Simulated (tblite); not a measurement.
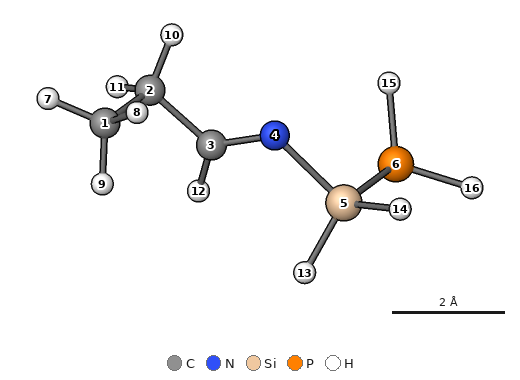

*The input geometry (ball-and-stick view, seen at a tilt; atoms are numbered from 1 in the order of the input).*

Bond lengths as drawn: C–C 1.51 to 1.52 Å, C–H 1.09 to 1.12 Å, C–N 1.27 Å, H–P 1.44 to 1.47 Å, H–Si 1.46 to 1.47 Å, N–Si 1.78 Å and P–Si 2.23 Å.

## Run report: C$_{3}$H$_{10}$NPSi, geometry relaxation

System: C$_{3}$H$_{10}$NPSi.
Method: GFN2-xTB geometry optimisation, gas phase (tblite 0.8.0).

It belongs to a series of runs on one base structure; here: H on C replaced by C2H5.

The input
```
{"job": {"kind": "relax", "xc": "GFN2-xTB", "basis": "xTB"}, "charge": 0, "multiplicity": 1}
C     -2.692200    -0.435800     0.538200
C     -1.768200     0.578500    -0.104700
C     -0.401400    -0.059700    -0.115600
N      0.422500     0.198600     0.813000
Si     2.007800    -0.601300     0.722600
P      3.253400     0.736000    -0.553900
H     -3.762100    -0.239400     0.282200
H     -2.511600    -0.379000     1.635600
H     -2.378100    -1.441400     0.185000
H     -1.776600     1.529100     0.467000
H     -2.031500     0.758100    -1.161300
H     -0.176700    -0.719900    -0.948200
H      1.799800    -1.863100     0.006100
H      2.636100    -0.770700     2.029100
H      2.718000     2.079000    -0.308900
H      4.653200     0.640300    -0.230200
```

The first line tells a small driver script what to run in tblite; the rest is the geometry in Å.

Hardware: 1 CPU thread, shared host.

Launch command:
```bash
OMP_NUM_THREADS=1 python <driver script> task.json out
```

The program's output
```
step      E/eV     max force
  0    -507.55048    1.637
  1    -507.73018    1.398
  2    -507.93726    1.371
  3    -508.06667    1.323
  4    -508.19408    0.725
  5    -508.23120    0.391
  6    -508.24604    0.300
  7    -508.25796    0.332
  8    -508.26743    0.288
  9    -508.27898    0.268
 10    -508.29125    0.277
 11    -508.30374    0.248
 12    -508.31451    0.268
 13    -508.32490    0.301
 14    -508.33491    0.255
 15    -508.34223    0.226
 16    -508.34754    0.244
 17    -508.35327    0.235
 18    -508.36161    0.290
 19    -508.37382    0.297
 20    -508.38780    0.281
 21    -508.39989    0.218
 22    -508.40922    0.206
 23    -508.41680    0.200
 24    -508.42260    0.175
 25    -508.42630    0.130
 26    -508.42901    0.125
 27    -508.43162    0.129
 28    -508.43439    0.128
 29    -508.43697    0.122
 30    -508.43942    0.134
 31    -508.44201    0.166
 32    -508.44494    0.181
 33    -508.44770    0.152
 34    -508.44971    0.110
 35    -508.45089    0.112
 36    -508.45228    0.097
 37    -508.45389    0.136
 38    -508.45561    0.124
 39    -508.45732    0.111
 40    -508.45941    0.114
 41    -508.46222    0.135
 42    -508.46536    0.183
 43    -508.46750    0.138
 44    -508.46852    0.070
 45    -508.46905    0.075
 46    -508.46972    0.083
 47    -508.47141    0.112
 48    -508.47345    0.129
 49    -508.47556    0.114
 50    -508.47691    0.077
 51    -508.47769    0.062
 52    -508.47846    0.075
 53    -508.47905    0.076
 54    -508.47962    0.052
 55    -508.47997    0.043
 56    -508.48017    0.032
 57    -508.48032    0.029
 58    -508.48047    0.028
 59    -508.48062    0.030
 60    -508.48076    0.031
 61    -508.48094    0.045
 62    -508.48117    0.047
 63    -508.48139    0.030
 64    -508.48155    0.023
 65    -508.48165    0.028
 66    -508.48177    0.027
 67    -508.48194    0.035
 68    -508.48214    0.038
 69    -508.48230    0.035
 70    -508.48241    0.027
 71    -508.48249    0.024
 72    -508.48257    0.026
 73    -508.48265    0.027
 74    -508.48274    0.029
 75    -508.48286    0.025
 76    -508.48302    0.032
 77    -508.48319    0.032
 78    -508.48336    0.041
 79    -508.48354    0.043
 80    -508.48379    0.036
 81    -508.48412    0.047
 82    -508.48447    0.041
 83    -508.48470    0.047
 84    -508.48487    0.044
 85    -508.48503    0.031
 86    -508.48517    0.030
 87    -508.48530    0.032
 88    -508.48538    0.027
 89    -508.48545    0.024
 90    -508.48551    0.014
 91    -508.48555    0.015
 92    -508.48558    0.013
 93    -508.48559    0.011
 94    -508.48561    0.008
```

Trajectory as extended XYZ (Å, eV, eV/Å), 7 of the 95 frames kept, from step=0 to step=94
```
16
Properties=species:S:1:pos:R:3:forces:R:3 step=0 energy=-507.55048
C    -2.6922   -0.4358    0.5382   -0.3250  -0.4270   0.4040
C    -1.7682    0.5785   -0.1047    0.5430   0.3590  -0.5890
C    -0.4014   -0.0597   -0.1156   -0.0260   1.2360   0.9530
N     0.4225    0.1986    0.8130    0.7390  -0.8980  -0.6350
Si    2.0078   -0.6013    0.7226   -0.2680   0.7240   0.4790
P     3.2534    0.7360   -0.5539   -0.2290   0.3550  -1.3810
H    -3.7621   -0.2394    0.2822    0.9110  -0.2610   0.3700
H    -2.5116   -0.3790    1.6356   -0.4500  -0.2360  -0.7620
H    -2.3781   -1.4414    0.1850   -0.5720   0.4870   0.2740
H    -1.7766    1.5291    0.4670    0.1190  -0.5380  -0.4040
H    -2.0315    0.7581   -1.1613   -0.1420   0.0850   0.3960
H    -0.1767   -0.7199   -0.9482   -0.1920  -0.2150  -0.1400
H     1.7998   -1.8631    0.0061    0.2480  -0.0350  -0.0290
H     2.6361   -0.7707    2.0291   -0.2930  -0.0660   0.1080
H     2.7180    2.0790   -0.3089    1.0720  -1.1660   0.4130
H     4.6532    0.6403   -0.2302   -1.1360   0.5960   0.5430
16
Properties=species:S:1:pos:R:3:forces:R:3 step=16 energy=-508.34754
C    -2.6928   -0.4327    0.5548   -0.0580  -0.0230  -0.0270
C    -1.7416    0.5890   -0.0873   -0.0910  -0.0350   0.0660
C    -0.3855   -0.0197   -0.1461   -0.1150  -0.1310   0.0230
N     0.5368    0.2015    0.6779   -0.0740  -0.1570  -0.1720
Si    2.0813   -0.5671    0.6226    0.0290   0.0520   0.0970
P     3.2418    0.7367   -0.7810    0.0090   0.0080   0.0400
H    -3.7255   -0.1772    0.3339   -0.0260   0.0450   0.0210
H    -2.5689   -0.4645    1.6351    0.0910   0.0360  -0.0620
H    -2.4979   -1.4288    0.1626   -0.0170  -0.0100  -0.0300
H    -1.7432    1.5074    0.4975    0.0410   0.0280  -0.0450
H    -2.0720    0.7848   -1.1113   -0.0100   0.0980   0.0990
H    -0.2872   -0.7657   -0.9461   -0.0330  -0.0370  -0.0110
H     2.1150   -1.9163    0.0358    0.0220   0.0390   0.0330
H     2.4850   -0.5914    2.0259    0.0350   0.0250  -0.0160
H     2.8431    1.9168   -0.1728    0.1190  -0.0490  -0.0110
H     4.4038    0.6359   -0.0452    0.0790   0.1090  -0.0040
16
Properties=species:S:1:pos:R:3:forces:R:3 step=31 energy=-508.44201
C    -2.7714   -0.4094    0.5594   -0.0670  -0.0020   0.0310
C    -1.7702    0.5648   -0.0659    0.0610  -0.0340   0.0040
C    -0.4908   -0.1728   -0.2613    0.1600  -0.0320   0.0280
N     0.5299    0.0574    0.4266    0.0230   0.0230   0.0590
Si    2.1210   -0.5515    0.5698    0.0790   0.0660   0.0710
P     3.3669    0.7799   -0.7449   -0.0080   0.0800   0.0180
H    -3.7848   -0.0284    0.4779   -0.0370   0.0230  -0.0170
H    -2.5449   -0.5539    1.6126    0.0390  -0.0410  -0.0120
H    -2.7170   -1.3767    0.0606   -0.0770   0.0530   0.0070
H    -1.6022    1.4185    0.5890   -0.0630   0.0390  -0.0320
H    -2.1360    0.9044   -1.0375   -0.0220   0.0130   0.0360
H    -0.5407   -0.9682   -1.0110    0.0040  -0.1140  -0.0610
H     2.4498   -1.9280    0.1674   -0.0490   0.0290  -0.0250
H     2.4009   -0.3587    1.9982   -0.0570  -0.0360  -0.0720
H     2.9837    1.9565   -0.1260    0.0050  -0.0420  -0.0370
H     4.4981    0.6752    0.0410    0.0070  -0.0260   0.0010
16
Properties=species:S:1:pos:R:3:forces:R:3 step=47 energy=-508.47141
C    -2.8237   -0.3967    0.5573    0.0010  -0.0040   0.0160
C    -1.7603    0.5061   -0.0707    0.0080   0.0060   0.0080
C    -0.4773   -0.2382   -0.2336    0.0060  -0.0130   0.0110
N     0.5503    0.0794    0.4077   -0.0100   0.0190  -0.0100
Si    2.1511   -0.5024    0.5570   -0.0520  -0.0970   0.0220
P     3.4130    0.8204   -0.7348    0.0380   0.0730  -0.0640
H    -3.7797    0.1187    0.5853   -0.0240   0.0030  -0.0020
H    -2.5428   -0.6567    1.5753    0.0190  -0.0130  -0.0180
H    -2.9403   -1.3159   -0.0126    0.0000   0.0150  -0.0260
H    -1.5851    1.3722    0.5659   -0.0200   0.0540   0.0010
H    -2.1049    0.8446   -1.0508    0.0090  -0.0180  -0.0100
H    -0.5162   -1.0903   -0.9238   -0.0220  -0.0330   0.0240
H     2.4584   -1.8708    0.1102    0.0050   0.0100   0.0200
H     2.3620   -0.3568    1.9976    0.0500  -0.0090  -0.0010
H     3.0430    2.0004   -0.1223    0.0030   0.0170   0.0130
H     4.5445    0.6948    0.0485   -0.0110  -0.0090   0.0160
16
Properties=species:S:1:pos:R:3:forces:R:3 step=63 energy=-508.48139
C    -2.8439   -0.3849    0.5434   -0.0050   0.0060  -0.0020
C    -1.7590    0.4970   -0.0768    0.0150  -0.0040   0.0000
C    -0.4817   -0.2668   -0.1881   -0.0030  -0.0170  -0.0050
N     0.5652    0.0995    0.3940    0.0060  -0.0160   0.0080
Si    2.1623   -0.4983    0.5358   -0.0020   0.0120  -0.0270
P     3.4169    0.8644   -0.7350   -0.0180  -0.0120  -0.0120
H    -3.7693    0.1773    0.6381   -0.0110  -0.0200   0.0040
H    -2.5372   -0.7214    1.5315   -0.0130   0.0200  -0.0140
H    -3.0301   -1.2603   -0.0760    0.0060   0.0200   0.0060
H    -1.5961    1.3873    0.5311    0.0050  -0.0120   0.0080
H    -2.0765    0.8064   -1.0764    0.0190  -0.0100   0.0020
H    -0.5451   -1.1855   -0.7868   -0.0060   0.0110   0.0140
H     2.4696   -1.8641    0.0825   -0.0010   0.0120  -0.0010
H     2.4180   -0.3674    1.9703   -0.0110   0.0020   0.0070
H     3.0581    2.0261   -0.0815   -0.0080   0.0040   0.0140
H     4.5411    0.6997    0.0500    0.0260   0.0040   0.0000
16
Properties=species:S:1:pos:R:3:forces:R:3 step=78 energy=-508.48336
C    -2.8595   -0.3731    0.5332   -0.0040   0.0110  -0.0030
C    -1.7490    0.4884   -0.0678    0.0050   0.0010  -0.0050
C    -0.4834   -0.2956   -0.1666    0.0040   0.0000   0.0410
N     0.5750    0.0853    0.3833   -0.0010   0.0040  -0.0140
Si    2.1752   -0.4996    0.5229    0.0030   0.0030   0.0040
P     3.4041    0.8940   -0.7388    0.0030   0.0060   0.0060
H    -3.7778    0.2016    0.6153   -0.0240   0.0020  -0.0180
H    -2.5784   -0.7154    1.5264    0.0150   0.0140  -0.0020
H    -3.0472   -1.2446   -0.0898   -0.0120  -0.0010  -0.0070
H    -1.5781    1.3772    0.5402    0.0090  -0.0190   0.0120
H    -2.0377    0.8061   -1.0737   -0.0220  -0.0150   0.0010
H    -0.5658   -1.2377   -0.7242    0.0040   0.0090  -0.0100
H     2.4934   -1.8611    0.0662    0.0140   0.0050   0.0000
H     2.4119   -0.3669    1.9607    0.0230  -0.0090   0.0050
H     3.0564    2.0342   -0.0412    0.0010  -0.0050  -0.0040
H     4.5533    0.7164    0.0099   -0.0170  -0.0090  -0.0060
16
Properties=species:S:1:pos:R:3:forces:R:3 step=94 energy=-508.48561
C    -2.8847   -0.3585    0.5170    0.0000  -0.0010  -0.0010
C    -1.7398    0.4777   -0.0532    0.0010   0.0000   0.0040
C    -0.4803   -0.3198   -0.1272    0.0010   0.0030  -0.0030
N     0.5836    0.0671    0.4081   -0.0030  -0.0050   0.0020
Si    2.1914   -0.5035    0.5219    0.0010   0.0010   0.0000
P     3.3682    0.9271   -0.7480    0.0020   0.0020   0.0040
H    -3.8035    0.2220    0.5331    0.0040   0.0020  -0.0030
H    -2.6547   -0.6701    1.5331    0.0020   0.0010  -0.0010
H    -3.0483   -1.2479   -0.0876   -0.0010  -0.0010  -0.0050
H    -1.5690    1.3642    0.5578    0.0020   0.0010   0.0040
H    -1.9986    0.7978   -1.0670    0.0010  -0.0060   0.0050
H    -0.5671   -1.2688   -0.6724    0.0010   0.0000   0.0000
H     2.5350   -1.8498    0.0392   -0.0070  -0.0040   0.0000
H     2.4606   -0.3955    1.9562    0.0020   0.0080  -0.0020
H     3.0543    2.0461   -0.0024    0.0030  -0.0020   0.0000
H     4.5454    0.7208   -0.0527   -0.0070   0.0000  -0.0030
```

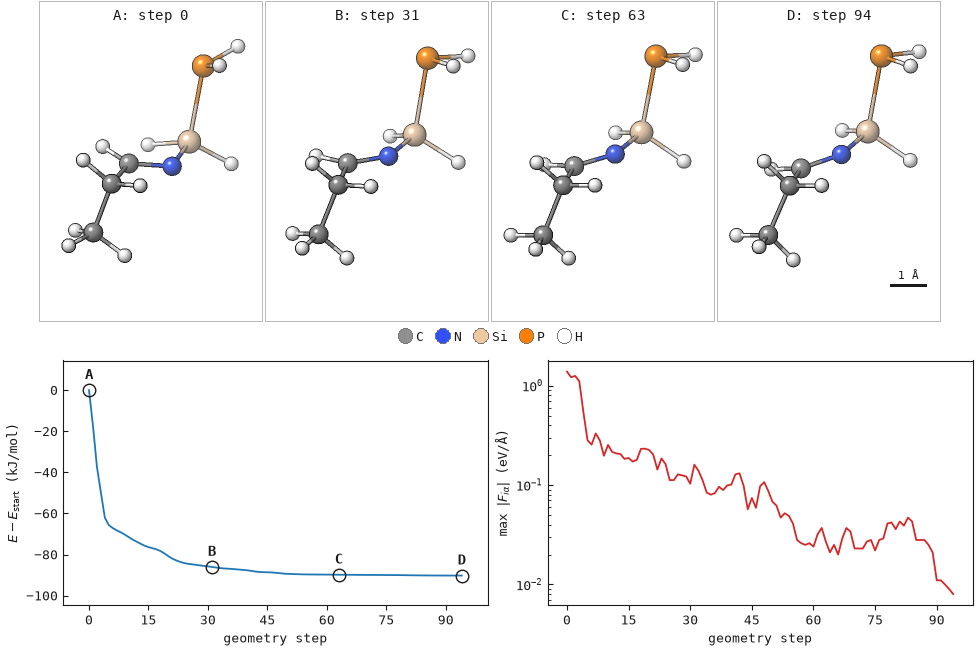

*Frames of the relaxation (ball-and-stick view, seen at a tilt) above the curves, on which the letters mark them (steps are counted from 0).*

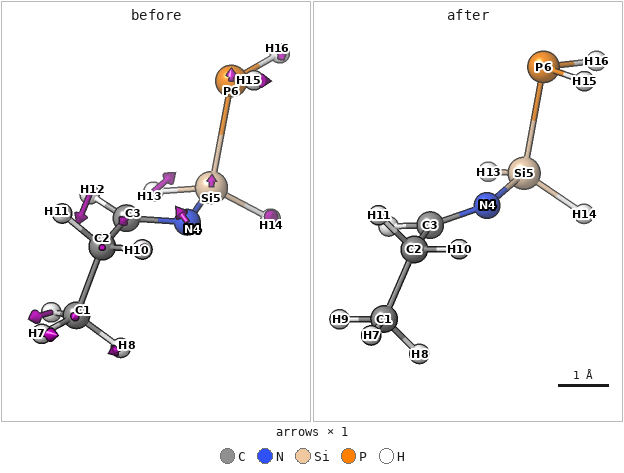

*Before (left) and after (right) the relaxation, at one scale (ball-and-stick view, seen at a tilt). The pink arrows give the displacements, at true length.*

The largest moves after the best rigid fit, 0.74 Å, are those of H9, H12 and H13. Largest moves by element: H 0.74 Å, N 0.46 Å, P 0.30 Å, Si 0.29 Å, C 0.28 Å. Among the contacts that change: P6–H15 1.466 → 1.381 Å, N4–Si5 1.778 → 1.710 Å, P6–H16 1.440 → 1.383 Å, C1–H7 1.117 → 1.087 Å. Among the angles that change: H15–P6–H16 112.2° → 92.5°, C3–N4–Si5 116.8° → 136.4°, Si5–P6–H16 112.0° → 93.8°. Over 94 geometry steps the energy falls by 90.2 kJ/mol. The largest force component goes from 1.4 to 0.008 eV/Å. (Atoms are counted from 1 in the order of the input.)

Summary

```csv
quantity,value
outcome,converged
total energy,−508.4856 eV
wall time,0.65 s
peak memory,0.18 GiB
```

Hardware: one thread of Arm Neoverse V1. The machine was shared with other jobs.
